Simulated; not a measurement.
# CeO2/CaF2: short-period superlattices, part 2 of 6

Aim: gap, minibands and decay constants of CeO2/CaF2 superlattices of several periods. The crystals are CeO2 fluorite(111) and CaF2 fluorite(111), on a common net of side 3.878 Å (+0.4 % and -0.5 % against typed lattice constants near PBE's). Layer spacings come from each crystal relaxed along the normal on that net, and the joins take bond lengths estimated from both crystals. The stacks are then relaxed. The first steps treat the bulk crystals alone.

PBE DFT, plane waves, PAW files (the session's first sound run).

So far, gap on the k-mesh (eV): step 3 (the bulk crystal and its band edges, strain 0.0045, crystal …) 1.89.

### 4. Relaxing along the normal, strain -0.0047, crystal CaF2 fluorite(111)

System of this step: CaF2. Symmetry: R-3m, No. 166, trigonal system. Conventional cell: a = 3.878 Å, b = 3.878 Å, c = 9.575 Å, α = 90.00°, β = 90.00°, γ = 120.00°. Nearest to F lie 4 Ca at 2.38 to 2.39 Å. Nearest to Ca lie 8 F at 2.38 to 2.39 Å. Farther neighbours and most contacts between anions are not listed.

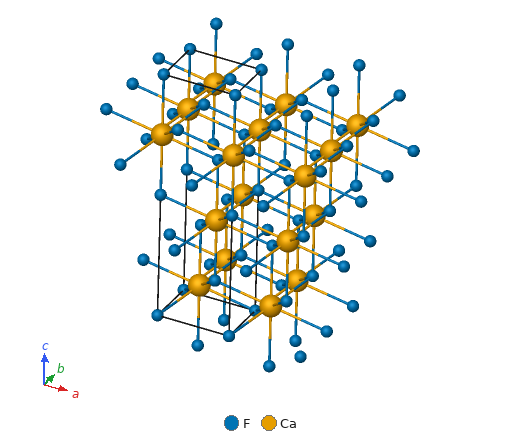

The cell of this step (fluorine blue, calcium orange). Bonds to atoms that aren't drawn are left out. 2×2×1 cells are drawn. Some periodic images of atoms are drawn too.

The crystal is held to the common net and relaxed along the normal.

Input file input.yaml:

```yaml
crystal:
  lattice:
    - [3.878, 0.0, 0.0]
    - [-1.939, 3.3584465159, 0.0]
    - [0.0, 0.0, 9.5747350587]
  atoms:
    - { symbol: F, position: [0.0, 0.0, 0.0] }
    - { symbol: Ca, position: [0.3333333333, 0.6666666667, 0.0833333333] }
    - { symbol: F, position: [0.6666666667, 0.3333333333, 0.1666666667] }
    - { symbol: F, position: [0.3333333333, 0.6666666667, 0.3333333333] }
    - { symbol: Ca, position: [0.6666666667, 0.3333333333, 0.4166666667] }
    - { symbol: F, position: [0.0, 0.0, 0.5] }
    - { symbol: F, position: [0.6666666667, 0.3333333333, 0.6666666667] }
    - { symbol: Ca, position: [0.0, 0.0, 0.75] }
    - { symbol: F, position: [0.3333333333, 0.6666666667, 0.8333333333] }
kpoints:
  mp_grid: { grid: [8, 8, 4] }
scf:
  occupations: { method: fixed }
  max_iter: 120
hamiltonian:
  xc: pbe
output: {}
relax:
  f_tol: 0.01
  max_steps: 40
  cell: { fix: [a, b, angles] }
```

Run with:

```
$ dft run input.yaml --threads 4 --pin off --max-ram 10240MiB --backend cpu --events-out ev --progress --plain --runs-dir out
```

Numbers of over 12 decimals in the logs are rounded to 6 here.

What it wrote:

```text
[...]
Crystal: 9 atoms, lattice volume = 124.702 Å³
Basis set: ecut = 420 eV, 2515 PW (Γ), exchange–correlation on 54×54×128 points (8 copies of the dense FFT grid, shifted against one another)
Bands: 45, of which v1, the nominal top of the filled ones, is band 36 counted from 1 (35 counted from 0)
Symmetry: 36 space group operations
[...]
k-points: 35 of 256
[...]
SCF iter   1: F=—  HF=-10319.427794 eV  |F-HF|=—  |Δ(HF+E_count)|=         —  Δρ=4.53e-4  dr2=3.49e-5  ethr=1.77e-3  ⟨swp⟩=5.3  Hψ=5632  notcnv=0  defer=229
[...]
SCF iter   6: F=-10319.429978 eV  HF=-10319.429978 eV  |F-HF|=4.66e-9  |Δ(HF+E_count)|=   7.82e-9  Δρ=2.70e-6  dr2=6.34e-9  ethr=1.39e-10  ⟨swp⟩=4.0  Hψ=4702  notcnv=0
SCF 1 converged in 6 iterations: F = -10319.429978 eV  dr2 = 6.34e-9
[...]
relax step   1: F+E_penalty+E_count = -10319.42997813 eV  Δ(F+E_penalty+E_count) = +0.000e0 eV  max|allowed force component| = 1.822e-2 eV/Å  Δτ_max = 0.0000 Å  P = +0.528 GPa  Ω = 124.702 Å³  fix = [a, b, alpha, beta, gamma]  reactions: a +0.704, b +0.704 GPa  (6 SCF iters, dr2 threshold 1.00e-7 eV, accepted)
Crystal: 9 atoms, lattice volume = 124.944 Å³
Basis set: ecut = 420 eV, 2517 PW (Γ), exchange–correlation on 54×54×128 points (8 copies of the dense FFT grid, shifted against one another)
[...]
SCF iter   5: F=-10319.429401 eV  HF=-10319.429401 eV  |F-HF|=6.73e-8  |Δ(HF+E_count)|=   3.95e-7  Δρ=4.91e-6  dr2=4.47e-8  ethr=1.07e-10  ⟨swp⟩=2.3  Hψ=5522  notcnv=0
SCF 2 converged in 5 iterations: F = -10319.429401 eV  dr2 = 4.47e-8
relax step   2: F+E_penalty+E_count = -10319.42940113 eV  Δ(F+E_penalty+E_count) = +5.770e-4 eV  max|allowed force component| = 7.003e-3 eV/Å  Δτ_max = 0.0044 Å  P = +0.355 GPa  Ω = 124.944 Å³  energy of the carried Pulay correction = -8.461e-4 eV  fix = [a, b, alpha, beta, gamma]  reactions: a +0.542, b +0.542 GPa  (5 SCF iters, dr2 threshold 7.67e-8 eV, accepted)
Basis set: ecut = 420 eV, 2517 PW (Γ), exchange–correlation on 54×54×144 points (8 copies of the dense FFT grid, shifted against one another)
[...]
SCF iter   6: F=-10319.430309 eV  HF=-10319.430309 eV  |F-HF|=1.46e-11  |Δ(HF+E_count)|=   1.37e-9  Δρ=8.74e-8  dr2=8.29e-12  ethr=1.00e-12  ⟨swp⟩=3.0  Hψ=5907  notcnv=0
SCF 3 converged in 6 iterations: F = -10319.430309 eV  dr2 = 8.29e-12
relax step   3: F+E_penalty+E_count = -10319.43030917 eV  Δ(F+E_penalty+E_count) = -9.080e-4 eV  max|allowed force component| = 6.991e-3 eV/Å  Δτ_max = 0.0000 Å  P = +0.371 GPa  Ω = 124.944 Å³  fix = [a, b, alpha, beta, gamma]  reactions: a +0.551, b +0.551 GPa  stress off target by 1.14e-2 GPa on what of the cell is left free  SCF on the basis re-selected at this cell (its energy is not comparable with the rows above)  (6 SCF iters)
basis re-selected at this cell: Δ(F+E_penalty+E_count) = -9.080e-4 eV, ΔP = +0.015 GPa vs the last step (what re-selecting the basis moved, of the pressure what is left beyond the Pulay correction that the steps carried, after the strain that the cell walked since its last selection, with what the two solves' SCF thresholds leave and, on support functions, any second-order correction that the steps lacked; it is no measure of the basis error at this ecutwfc). The dense FFT grid was sized anew with the basis: this SCF ran on 27×27×72 points, the steps before it on 27×27×64, so part of this shift can come from that change (see relax.cell in the input reference). [rest of the remark cut]
SCF converged after 6 iterations
Free energy (F): -10319.430309 eV
[...]
Internal energy: -10319.430309 eV  (E = F + TS)
E sigma→0 (E₀):  -10319.430309 eV
Fermi energy:    3.116165 eV
[...]
--- Forces (eV/Å), atoms counted from 1 ---
  atom   1  F     -0.00000000    -0.00000000     0.00699054
  atom   2  Ca     0.00000000     0.00000000     0.00000000
  atom   3  F      0.00000000     0.00000000    -0.00699054
  atom   4  F     -0.00000000    -0.00000000     0.00699054
  atom   5  Ca    -0.00000000    -0.00000000     0.00000000
  atom   6  F      0.00000000     0.00000000    -0.00699054
  atom   7  F     -0.00000000    -0.00000000     0.00699054
  atom   8  Ca     0.00000000     0.00000000    -0.00000000
  atom   9  F      0.00000000     0.00000000    -0.00699054
  max |Σ_I F_I| component: 6.17e-18 eV/Å
--- Stress (GPa, compression-positive) ---
        0.550552       0.000000       0.000000
        0.000000       0.550552      -0.000000
        0.000000      -0.000000       0.011418
  P = ⅓ Tr σ = 0.3708 GPa (3.708 kbar)
--- Relaxed structure (2 steps of the walk, 2 accepted, 1 SCFs on fresh bases) ---
[...]
cell:  # Å, volume = 124.9441 Å³
    - [3.878000, 0, 0]
    - [-1.939000, 3.358447, 0]
    - [0, 0, 9.593334]
  atoms:
    - { symbol: F, position: [0, 0, -0.000459534] }
    - { symbol: Ca, position: [0.333333, 0.666667, 0.083333] }
    - { symbol: F, position: [0.666667, 0.333333, 0.167126] }
    - { symbol: F, position: [0.333333, 0.666667, 0.332874] }
    - { symbol: Ca, position: [0.666667, 0.333333, 0.416667] }
    - { symbol: F, position: [0, 0, 0.500460] }
    - { symbol: F, position: [0.666667, 0.333333, 0.666207] }
    - { symbol: Ca, position: [0, 0, 0.750000] }
    - { symbol: F, position: [0.333333, 0.666667, 0.833793] }
```

Wall time 3.5 s (4 threads of Intel Xeon Platinum 8488C (Sapphire Rapids), shared host); peak memory 0.6 GiB.

The steps of the relaxation:

```csv
step,energy less that of the first step (eV),largest force component (eV/Å),pressure (GPa),volume (Å³)
1,0.0000,0.0182,0.53,124.70
2,0.0006,0.0070,0.36,124.94
3*,-0.0003,0.0070,0.37,124.94
```

Relaxation steps marked * repeat the geometry before them on a plane-wave basis chosen anew for their cell, so energy and pressure can jump there.

The run keeps the 36 symmetry operations that it works with, so distortions that break them were not tested.

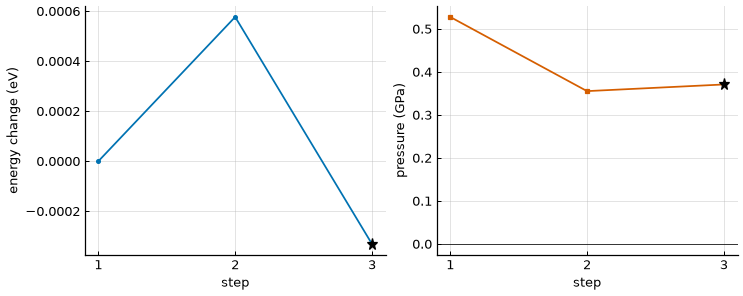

Energy and pressure along the relaxation. Stars mark steps on a basis chosen anew.

```csv
"conventional cell, symmetrised",before,after,change
a (Å),3.878,3.878,+0.0 %
b (Å),3.878,3.878,+0.0 %
c (Å),9.575,9.593,+0.2 %
volume (Å³/atom),13.86,13.88,+0.2 %
```

This step gave:

* free energy: -10319.4303 eV
* Fermi energy: 3.116 eV
* pressure: 0.3708 GPa

The cell grew by 0.2 % in volume.

### 5. Band edges, strain -0.0047, crystal CaF2 fluorite(111)

The band edges of the next crystal.

Input file input.yaml:

```yaml
crystal:
  lattice:
    - [3.878, 0.0, 0.0]
    - [-1.939, 3.3584465159, 0.0]
    - [0.0, 0.0, 9.5933343784]
  atoms:
    - { symbol: F, position: [0.0, 0.0, -0.0004595338] }
    - { symbol: Ca, position: [0.3333333333, 0.6666666667, 0.0833333333] }
    - { symbol: F, position: [0.6666666667, 0.3333333333, 0.1671262005] }
    - { symbol: F, position: [0.3333333333, 0.6666666667, 0.3328737995] }
    - { symbol: Ca, position: [0.6666666667, 0.3333333333, 0.4166666667] }
    - { symbol: F, position: [0.0, 0.0, 0.5004595338] }
    - { symbol: F, position: [0.6666666667, 0.3333333333, 0.6662071328] }
    - { symbol: Ca, position: [0.0, 0.0, 0.75] }
    - { symbol: F, position: [0.3333333333, 0.6666666667, 0.8337928672] }
kpoints:
  mp_grid: { grid: [8, 8, 4] }
  band_path: { path: [VBM, CBM], npoints: 24 }
scf:
  occupations: { method: fixed }
  max_iter: 120
hamiltonian:
  xc: pbe
output:
  eigenvalues: true
checkpoint:
  write: CaF2.run
  compress: false
  write_wavefunctions: false
```

What it wrote:

```text
[...]
Crystal: 9 atoms, lattice volume = 124.944 Å³
Basis set: ecut = 420 eV, 2517 PW (Γ)
Bands: 45, of which v1, the nominal top of the filled ones, is band 36 counted from 1 (35 counted from 0)
Symmetry: 36 space group operations
[...]
k-points: 35 of 256
[...]
SCF iter   1: F=—  HF=-10319.429196 eV  |F-HF|=—  |Δ(HF+E_count)|=         —  Δρ=4.47e-4  dr2=3.28e-5  ethr=1.77e-3  ⟨swp⟩=5.3  Hψ=5624  notcnv=0  defer=229
[...]
SCF iter   6: F=-10319.431332 eV  HF=-10319.431332 eV  |F-HF|=2.22e-9  |Δ(HF+E_count)|=   1.03e-8  Δρ=1.87e-6  dr2=3.02e-9  ethr=1.39e-10  ⟨swp⟩=13.2  Hψ=7883  notcnv=0
SCF 1 converged in 6 iterations: F = -10319.431332 eV  dr2 = 3.02e-9
[...]
SCF converged after 6 iterations
Free energy (F): -10319.431332 eV
[...]
Internal energy: -10319.431332 eV  (E = F + TS)
E sigma→0 (E₀):  -10319.431332 eV
Fermi energy:    3.116220 eV
[...]
--- Band table (eV; the first three rows and the last of 35) ---
  k-point 0: bands = [... 32 lower, 2.4744, 2.8600, 2.8600, 2.8717, 10.2862, 12.1561, 12.1561, 12.1989, ... 5 higher]
  k-point 1: bands = [... 32 lower, 2.6166, 2.7909, 2.8296, 2.8296, 10.4666, 11.5748, 12.2128, 12.2128, ... 5 higher]
  k-point 2: bands = [... 32 lower, 2.7427, 2.7427, 2.7427, 2.7427, 10.9474, 10.9474, 12.2504, 12.2504, ... 5 higher]
  k-point 34: bands = [... 32 lower, 2.8134, 2.8134, 2.9048, 2.9048, 11.5426, 11.5426, 11.7784, 12.5513, ... 5 higher]
```

Run time: 4.7 s. Hardware: 4 threads; peak memory 0.55 GiB; 17 s of CPU time.

Numbers from this step:

| Property | Result |
| --- | --- |
| free energy | -10319.4313 eV |
| gap on the k-mesh | 7.170 eV |
| gap on path | 7.170 eV, by band count; negative where bands overlap |
| edge places on path | 0, 0.9354 1/A along the path |

The electronic bands at the labelled points (eV, zero at the Fermi level (highest filled level under fixed occupations); v1 is the highest filled band, c1 the lowest empty one):

```csv
point,v4,v3,v2,v1,c1
VBM,-0.55,-0.36,-0.34,0.00,8.06
CBM,-0.64,-0.26,-0.26,-0.24,7.17
```

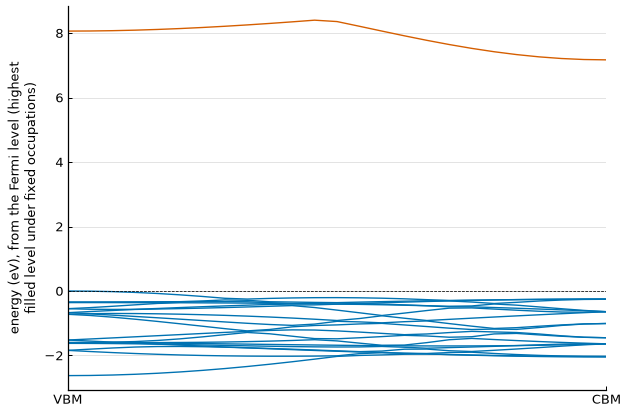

Electronic bands along the path; lines of filled and empty bands in two colours.

The searched edges give 7.17 eV, as on the mesh.

[end of part 2 of 6]

[Logs are printed without paths, hosts, clocks, repeated set-up lines and the standing remarks that a program may print on its own settings, such as how far it seeks lower states.]

[Hosts, paths, dates, database ids (printed as entryN), source tags and the programs' standing remarks are cut or masked in the printed files.]
